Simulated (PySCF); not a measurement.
# C4H12Sn: NMR shieldings, spin-spin couplings

Aim: compute the NMR shieldings, spin-spin couplings of C4H12Sn (`[CH3][Sn]([CH3])([CH3])[CH3]`).

Computed with PySCF 2.14.0 and routines of our own; the level stands in each step. Atoms count from 0.

## 1. The system as given

17 atoms, charge 0, multiplicity 1; geometry from: GFN2-xTB.

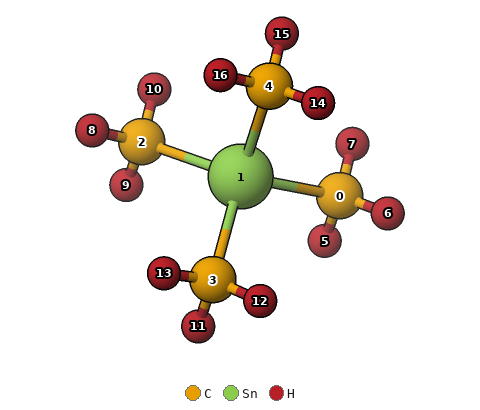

The starting geometry (carbon amber, tin green, hydrogen red); sticks join atoms by distance alone.

## 2. Geometry optimisation at PBE0-D3(BJ)/def2-SVP

The job: settings as JSON, then the geometry in Å.

```
{"job": {"xc": "PBE0", "basis": "def2-SVP", "d3": "d3bj", "grid": 1, "maxiter": 30, "shake": 0.01, "kind": "geom"}, "charge": 0, "multiplicity": 1}
C     -0.530920    -1.450550    -1.573500
Sn    -0.006910    -0.005520    -0.003150
C     -0.062130     2.035590    -0.820020
C     -1.393140    -0.152070     1.656730
C      2.015090    -0.463830     0.715890
H     -1.551200    -1.207800    -1.950910
H     -0.525990    -2.440920    -1.195210
H      0.158790    -1.354440    -2.411930
H      0.232100     2.760120    -0.027450
H     -1.037110     2.281910    -1.160550
H      0.645610     2.128550    -1.627570
H     -2.424860     0.069650     1.326760
H     -1.446470    -1.145610     2.064840
H     -1.184770     0.548450     2.453190
H      2.052560    -1.471530     1.133490
H      2.736470    -0.371080    -0.073640
H      2.306360     0.250890     1.503200
```

Run with:

```sh
> OMP_NUM_THREADS=1 python heavy_run.py task.json out
```

The driver reads the jobs from task.json and runs them one after another.

Output:

```text
step   0  E = -373.63037591  max force = 0.037269
step   1  E = -373.63531489  max force = 0.010333
step   2  E = -373.63590408  max force = 0.001901
step   3  E = -373.63606222  max force = 0.001380
step   4  E = -373.63610453  max force = 0.000923
step   5  E = -373.63612685  max force = 0.000720
step   6  E = -373.63613755  max force = 0.000491
step   7  E = -373.63614252  max force = 0.000192
optimisation converged
```

Wall time 1.7 min (1 thread of AMD EPYC 7R43, shared host); peak memory 0.59 GiB.

Relaxation path:

| step | energy from step 0 (eV) | largest force component (eV/Å) |
| --- | --- | --- |
| 0 | 0.0000 | 1.9164 |
| 1 | -0.1344 | 0.5313 |
| 2 | -0.1504 | 0.0978 |
| 3 | -0.1547 | 0.0710 |
| 4 | -0.1559 | 0.0475 |
| 5 | -0.1565 | 0.0370 |
| 6 | -0.1568 | 0.0252 |
| 7 | -0.1569 | 0.0099 |

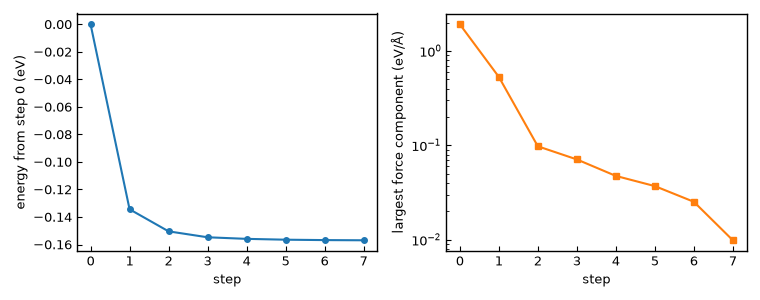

Energy and largest force along the relaxation.

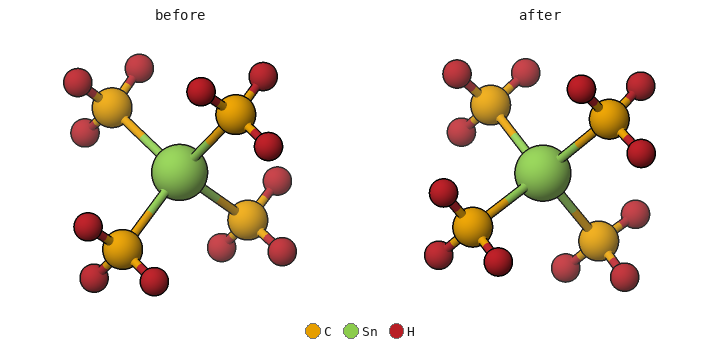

The geometry before (left) and after (right).

Distances of close pairs at the start and the end, largest changes first:

| bond | before (Å) | after (Å) | change (Å) |
| --- | --- | --- | --- |
| Sn1–C2 | 2.199 | 2.157 | -0.042 |
| C0–Sn1 | 2.197 | 2.157 | -0.041 |
| C0–H6 | 1.060 | 1.100 | +0.040 |
| C2–H9 | 1.062 | 1.100 | +0.038 |
| Sn1–C4 | 2.194 | 2.157 | -0.037 |
| C4–H15 | 1.073 | 1.100 | +0.026 |
| C3–H12 | 1.075 | 1.100 | +0.024 |
| C2–H10 | 1.078 | 1.100 | +0.022 |

The next job starts from the end point, and lists it.

| at the end point | value |
| --- | --- |
| rotational constants (GHz, main isotopes) | 2.416, 2.412, 2.408 |
| dipole moment (D) | 0.01 |

## 3. NMR shieldings: PBE0/pcJ-1 Sn:dyall-v2z, non-relativistic

The job: settings as JSON, then the geometry in Å.

```
{"job": {"kind": "hnmr", "xc": "PBE0", "basis": {"default": "pcJ-1", "Sn": "dyall-v2z"}, "rel": "nr"}, "charge": 0, "multiplicity": 1}
C     -0.053769    -1.608585    -1.432421
Sn     0.001755     0.002928    -0.000201
C     -0.166451     1.887610    -1.036044
C     -1.644027    -0.212394     1.378255
C      1.860947    -0.061849     1.092049
H     -0.986793    -1.574149    -2.013612
H      0.000423    -2.579036    -0.917139
H      0.794483    -1.534827    -2.128597
H     -0.003906     2.725823    -0.342944
H     -1.167312     1.990862    -1.480659
H      0.580926     1.949684    -1.840667
H     -2.600855    -0.056778     0.858713
H     -1.645928    -1.220239     1.818721
H     -1.564187     0.524185     2.191268
H      1.962266    -1.021633     1.619518
H      2.715398     0.054328     0.409291
H      1.893922     0.749324     1.834187
```

With the program's defaults for keys left out, this is: PBE0/pcJ-1 Sn:dyall-v2z GIAO NMR shielding, non-relativistic, Gaussian nuclei, gas phase.

Output:

```text
non-relativistic SCF
coarse grid: 58416 points
cycle   1  E = -6184.2105257845  dE = -1.725e+02  |g| = 7.067e+00  |ddm| = 3.569e+00
cycle   2  E = -6184.2224110441  dE = -1.189e-02  |g| = 2.326e+00  |ddm| = 1.283e+00
cycle   3  E = -6184.3456970723  dE = -1.233e-01  |g| = 1.200e+00  |ddm| = 1.311e+00
cycle   4  E = -6184.4768929094  dE = -1.312e-01  |g| = 1.605e-01  |ddm| = 6.727e-01
cycle   5  E = -6184.4812663152  dE = -4.373e-03  |g| = 1.769e-02  |ddm| = 1.351e-01
cycle   6  E = -6184.4813425417  dE = -7.623e-05  |g| = 4.047e-03  |ddm| = 1.811e-02
cycle   7  E = -6184.4813448571  dE = -2.315e-06  |g| = 8.924e-04  |ddm| = 2.788e-03
final grid: 123344 points
cycle   8  E = -6184.4815574679  dE = -9.822e-08  |g| = 1.099e-03  |ddm| = 2.714e-03
cycle   9  E = -6184.4815574612  dE =  6.734e-09  |g| = 1.237e-03  |ddm| = 1.943e-03
cycle  10  E = -6184.4815576548  dE = -1.936e-07  |g| = 6.275e-05  |ddm| = 8.964e-04
cycle  11  E = -6184.4815576554  dE = -6.003e-10  |g| = 2.483e-05  |ddm| = 9.958e-05
converged SCF energy = -6184.4815576554
check of the scalar solution
cycle   1  E = -6184.4815576554  dE = -6.184e+03  |FDS-SDF| = 2.483e-05
cycle   2  E = -6184.4815576554  dE = -2.547e-11  |FDS-SDF| = 2.303e-05
converged, E = -6184.4815576554

Field gradients (au) and densities at the nuclei (bohr^-3)
atom        Vxx        Vyy        Vzz        centre      nuclear mean
  0 C      0.0190     0.0196    -0.0386        125.144        125.142
  1 Sn    -0.0009    -0.0085     0.0094      87230.796      86940.812
  2 C      0.0185     0.0193    -0.0378        125.144        125.142
  3 C      0.0191     0.0192    -0.0383        125.144        125.142
  4 C      0.0186     0.0193    -0.0379        125.144        125.142
  5 H     -0.1438    -0.1510     0.2948          0.466          0.466
  6 H     -0.1436    -0.1507     0.2943          0.466          0.466
  7 H     -0.1438    -0.1510     0.2948          0.466          0.466
  8 H     -0.1438    -0.1511     0.2949          0.466          0.466
  9 H     -0.1436    -0.1508     0.2944          0.466          0.466
 10 H     -0.1437    -0.1509     0.2945          0.466          0.466
 11 H     -0.1438    -0.1510     0.2948          0.466          0.466
 12 H     -0.1437    -0.1509     0.2947          0.466          0.466
 13 H     -0.1436    -0.1509     0.2945          0.466          0.466
 14 H     -0.1437    -0.1509     0.2947          0.466          0.466
 15 H     -0.1437    -0.1510     0.2947          0.466          0.466
 16 H     -0.1437    -0.1508     0.2946          0.466          0.466

Core orbital energies (eV)
atom   shell        mean    spread
  1 Sn 1s       -28059.353   0.000
  1 Sn 2s        -4161.826   0.000
  1 Sn 3s         -809.275   0.000
  1 Sn 4s         -129.756   0.000
  1 Sn 2p        -3890.765   0.000
  1 Sn 3p         -697.073   0.001
  1 Sn 4p          -91.906   0.001
  1 Sn 3d         -489.610   0.000
  1 Sn 4d          -29.119   0.108

Shielding tensors (ppm)
atom      isotropic    diamagn.    paramagn.     s11        s22        s33       span
  0 C       196.84      252.71      -55.87     195.98     196.67     197.86       1.88
  1 Sn     2595.13     5095.35    -2500.22    2593.38    2595.40    2596.61       3.23
  2 C       196.87      252.72      -55.84     196.43     196.69     197.49       1.06
  3 C       196.78      252.72      -55.94     196.39     196.65     197.32       0.92
  4 C       196.84      252.71      -55.87     196.27     196.52     197.72       1.44
  5 H        31.58       30.65        0.93      25.39      28.46      40.88      15.49
  6 H        31.61       30.66        0.95      25.40      28.46      40.96      15.56
  7 H        31.61       30.65        0.96      25.41      28.43      40.97      15.57
  8 H        31.58       30.63        0.95      25.36      28.46      40.92      15.56
  9 H        31.60       30.65        0.95      25.38      28.48      40.95      15.57
 10 H        31.59       30.64        0.95      25.36      28.48      40.92      15.56
 11 H        31.61       30.66        0.94      25.39      28.48      40.95      15.56
 12 H        31.60       30.66        0.94      25.39      28.48      40.92      15.54
 13 H        31.58       30.64        0.94      25.37      28.46      40.90      15.53
 14 H        31.58       30.64        0.94      25.38      28.46      40.90      15.52
 15 H        31.58       30.62        0.95      25.38      28.42      40.93      15.54
 16 H        31.62       30.66        0.96      25.42      28.46      40.98      15.56
```

Run time: 1.8 min. Hardware: 1 thread of AMD EPYC 7R43, shared host; peak memory 1.6 GiB.

## 4. Spin-spin couplings: PBE0/pcJ-1 Sn:dyall-v2z, non-relativistic

The job, as its differences from that of step 3:

```diff
@@ -1,2 +1,2 @@
-{"job": {"kind": "hnmr", "xc": "PBE0", "basis": {"default": "pcJ-1", "Sn": "dyall-v2z"}, "rel": "nr"}, "charge": 0, "multiplicity": 1}
+{"job": {"kind": "hj", "xc": "PBE0", "basis": {"default": "pcJ-1", "Sn": "dyall-v2z"}, "rel": "nr", "atoms": [1]}, "charge": 0, "multiplicity": 1}
 C     -0.053769    -1.608585    -1.432421
```

Level: PBE0/pcJ-1 Sn:dyall-v2z indirect spin-spin coupling, non-relativistic, Gaussian nuclei, gas phase.

Output:

```text
non-relativistic SCF
coarse grid: 58416 points
cycle   1  E = -6184.2105257845  dE = -1.725e+02  |g| = 7.067e+00  |ddm| = 3.569e+00
cycle   2  E = -6184.2224110441  dE = -1.189e-02  |g| = 2.326e+00  |ddm| = 1.283e+00
cycle   3  E = -6184.3456970723  dE = -1.233e-01  |g| = 1.200e+00  |ddm| = 1.311e+00
cycle   4  E = -6184.4768929094  dE = -1.312e-01  |g| = 1.605e-01  |ddm| = 6.727e-01
cycle   5  E = -6184.4812663152  dE = -4.373e-03  |g| = 1.769e-02  |ddm| = 1.351e-01
cycle   6  E = -6184.4813425417  dE = -7.623e-05  |g| = 4.047e-03  |ddm| = 1.811e-02
cycle   7  E = -6184.4813448571  dE = -2.315e-06  |g| = 8.924e-04  |ddm| = 2.788e-03
final grid: 123344 points
cycle   8  E = -6184.4815574679  dE = -9.822e-08  |g| = 1.099e-03  |ddm| = 2.714e-03
cycle   9  E = -6184.4815574612  dE =  6.734e-09  |g| = 1.237e-03  |ddm| = 1.943e-03
cycle  10  E = -6184.4815576548  dE = -1.936e-07  |g| = 6.275e-05  |ddm| = 8.964e-04
cycle  11  E = -6184.4815576554  dE = -6.003e-10  |g| = 2.483e-05  |ddm| = 9.958e-05
converged SCF energy = -6184.4815576554
two-component SCF
cycle   1  E = -6184.4815576554  dE = -6.184e+03  |FDS-SDF| = 2.483e-05
cycle   2  E = -6184.4815576554  dE = -1.546e-11  |FDS-SDF| = 2.303e-05
converged, E = -6184.4815576554

Indirect spin-spin couplings
  i        j     bonds      J/Hz   K/1e19 T2/J   anisotropy/Hz
  1 119Sn   0  13C    1     -277.44      244.91      -440.3
  1 119Sn   2  13C    1     -277.86      245.27      -440.5
  1 119Sn   3  13C    1     -277.26      244.75      -440.1
  1 119Sn   4  13C    1     -277.57      245.02      -440.6
  1 119Sn   5   1H    2       42.09       -9.35       -44.4
  1 119Sn   6   1H    2       42.37       -9.41       -44.6
  1 119Sn   7   1H    2       41.86       -9.29       -44.4
  1 119Sn   8   1H    2       41.86       -9.29       -44.5
  1 119Sn   9   1H    2       42.22       -9.37       -44.8
  1 119Sn  10   1H    2       42.35       -9.40       -44.8
  1 119Sn  11   1H    2       42.14       -9.36       -44.6
  1 119Sn  12   1H    2       41.96       -9.32       -44.6
  1 119Sn  13   1H    2       42.00       -9.32       -44.4
  1 119Sn  14   1H    2       42.22       -9.37       -44.6
  1 119Sn  15   1H    2       41.80       -9.28       -44.4
  1 119Sn  16   1H    2       42.55       -9.45       -44.8
```

Wall time 3 min (1 thread of AMD EPYC 7R43, shared host); peak memory 1.5 GiB.

## 5. NMR shieldings: PBE0/pcJ-1 Sn:dyall-v2z, spin-free

The job, as its differences from that of step 4:

```diff
@@ -1,2 +1,2 @@
-{"job": {"kind": "hj", "xc": "PBE0", "basis": {"default": "pcJ-1", "Sn": "dyall-v2z"}, "rel": "nr", "atoms": [1]}, "charge": 0, "multiplicity": 1}
+{"job": {"kind": "hnmr", "xc": "PBE0", "basis": {"default": "pcJ-1", "Sn": "dyall-v2z"}, "rel": "sf"}, "charge": 0, "multiplicity": 1}
 C     -0.053769    -1.608585    -1.432421
```

Method: PBE0/pcJ-1 Sn:dyall-v2z GIAO NMR shielding, spin-free X2C, Gaussian nuclei, gas phase.

Output:

```text
spin-free SCF
coarse grid: 58416 points
cycle   1  E = -6335.6834437558  dE = -3.651e-01  |g| = 5.782e-01  |ddm| = 3.157e+00
cycle   2  E = -6335.6597194872  dE =  2.372e-02  |g| = 6.402e-01  |ddm| = 9.241e-01
cycle   3  E = -6335.7643993290  dE = -1.047e-01  |g| = 4.515e-02  |ddm| = 5.101e-01
cycle   4  E = -6335.7645082748  dE = -1.089e-04  |g| = 3.245e-02  |ddm| = 4.246e-02
cycle   5  E = -6335.7645879552  dE = -7.968e-05  |g| = 6.226e-04  |ddm| = 1.762e-02
cycle   6  E = -6335.7645880534  dE = -9.817e-08  |g| = 2.684e-04  |ddm| = 1.193e-03
final grid: 123344 points
cycle   7  E = -6335.7652775565  dE = -2.851e-06  |g| = 2.981e-03  |ddm| = 1.808e-03
cycle   8  E = -6335.7652775527  dE =  3.860e-09  |g| = 4.137e-04  |ddm| = 5.359e-04
cycle   9  E = -6335.7652775477  dE =  4.989e-09  |g| = 4.811e-04  |ddm| = 5.684e-04
cycle  10  E = -6335.7652775694  dE = -2.171e-08  |g| = 1.810e-05  |ddm| = 2.889e-04
cycle  11  E = -6335.7652775694  dE = -5.457e-11  |g| = 3.940e-06  |ddm| = 1.807e-05
converged SCF energy = -6335.7652775694
check of the scalar solution
cycle   1  E = -6335.7652775694  dE = -6.336e+03  |FDS-SDF| = 3.940e-06
cycle   2  E = -6335.7652775694  dE = -2.728e-12  |FDS-SDF| = 4.655e-06
converged, E = -6335.7652775694

Field gradients (au) and densities at the nuclei (bohr^-3)
atom        Vxx        Vyy        Vzz        centre      nuclear mean
  0 C      0.0052     0.0059    -0.0111        125.723        125.721
  1 Sn    -0.0010    -0.0089     0.0099     188373.791     183293.658
  2 C      0.0047     0.0055    -0.0102        125.723        125.721
  3 C      0.0053     0.0055    -0.0108        125.723        125.721
  4 C      0.0049     0.0055    -0.0103        125.723        125.721
  5 H     -0.1439    -0.1503     0.2942          0.466          0.466
  6 H     -0.1437    -0.1500     0.2937          0.466          0.466
  7 H     -0.1439    -0.1503     0.2942          0.466          0.466
  8 H     -0.1439    -0.1504     0.2943          0.466          0.466
  9 H     -0.1437    -0.1501     0.2938          0.466          0.466
 10 H     -0.1438    -0.1502     0.2940          0.466          0.466
 11 H     -0.1439    -0.1503     0.2942          0.466          0.466
 12 H     -0.1438    -0.1502     0.2941          0.466          0.466
 13 H     -0.1437    -0.1502     0.2939          0.466          0.466
 14 H     -0.1438    -0.1502     0.2941          0.466          0.466
 15 H     -0.1438    -0.1503     0.2941          0.466          0.466
 16 H     -0.1438    -0.1501     0.2940          0.466          0.466
without picture change
  1 Sn                           0.0110                    399753.655

Core orbital energies (eV)
atom   shell        mean    spread
  1 Sn 1s       -29054.906   0.000
  1 Sn 2s        -4408.981   0.000
  1 Sn 3s         -860.318   0.000
  1 Sn 4s         -139.621   0.000
  1 Sn 5s          -16.381   0.000
  1 Sn 2p        -3958.524   0.000
  1 Sn 3p         -711.843   0.001
  1 Sn 4p          -94.121   0.000
  1 Sn 3d         -482.278   0.000
  1 Sn 4d          -27.698   0.125

Shielding tensors (ppm)
atom      isotropic    diamagn.    paramagn.     s11        s22        s33       span
  0 C       192.45      252.14      -59.69     189.71     191.49     196.15       6.44
  1 Sn     2564.02     5140.90    -2576.88    2562.21    2564.29    2565.57       3.36
  2 C       192.46      252.14      -59.68     190.01     191.07     196.29       6.28
  3 C       192.38      252.15      -59.76     190.00     190.91     196.24       6.24
  4 C       192.44      252.13      -59.69     189.89     191.30     196.12       6.23
  5 H        31.40       30.57        0.82      25.32      28.33      40.54      15.22
  6 H        31.43       30.58        0.85      25.33      28.33      40.63      15.30
  7 H        31.43       30.57        0.86      25.34      28.31      40.64      15.30
  8 H        31.40       30.55        0.85      25.29      28.33      40.58      15.29
  9 H        31.43       30.57        0.85      25.31      28.36      40.61      15.30
 10 H        31.41       30.56        0.85      25.29      28.35      40.59      15.29
 11 H        31.43       30.59        0.84      25.32      28.35      40.62      15.30
 12 H        31.42       30.58        0.84      25.32      28.35      40.59      15.27
 13 H        31.40       30.57        0.84      25.30      28.33      40.57      15.27
 14 H        31.40       30.57        0.84      25.31      28.33      40.57      15.26
 15 H        31.40       30.55        0.85      25.31      28.30      40.59      15.28
 16 H        31.44       30.58        0.86      25.35      28.33      40.64      15.30
```

It took 2.1 min on 1 thread of AMD EPYC 7R43, shared host; peak memory 1.6 GiB.

## 6. Shieldings side by side

| run | Sn1 | C2 | C4 | C3 | C0 | H5 | H15 | time |
| --- | --- | --- | --- | --- | --- | --- | --- | --- |
| step 3, PBE0/pcJ-1 Sn:dyall-v2z, non-relativistic | 2595.1 | 196.9 | 196.8 | 196.8 | 196.8 | 31.6 | 31.6 | 1.8 min |
| step 5, PBE0/pcJ-1 Sn:dyall-v2z, spin-free | 2564.0 | 192.5 | 192.4 | 192.4 | 192.4 | 31.4 | 31.4 | 2.1 min |

## 7. Results

```
                                                                    quantity                                                   value
                                        rotational constants (main isotopes)                                    2.42, 2.41, 2.41 GHz
              shieldings (step 3, PBE0/pcJ-1 Sn:dyall-v2z, non-relativistic)  C0 196.8, Sn1 2595.1, C2 196.9, C3 196.8, C4 196.8 ppm
largest reduced coupling (step 4, PBE0/pcJ-1 Sn:dyall-v2z, non-relativistic)                Sn1–C2: J = -277.9 Hz, K = 245·10¹⁹ T²/J
                     shieldings (step 5, PBE0/pcJ-1 Sn:dyall-v2z, spin-free)  C0 192.4, Sn1 2564.0, C2 192.5, C3 192.4, C4 192.4 ppm
```

**Reading.** The optimisation took 7 steps and gained 0.157 eV; among the close pairs (by a distance rule), Sn1–C2 changed most, from 2.199 to 2.157 Å. Couplings to heavy atoms from non-relativistic runs lack large relativistic terms. Sn1 moves most between the runs, by 31 ppm; the labels say what changes from run to run. No run holds spin-orbit coupling, which is large for shieldings at and beside heavy atoms.
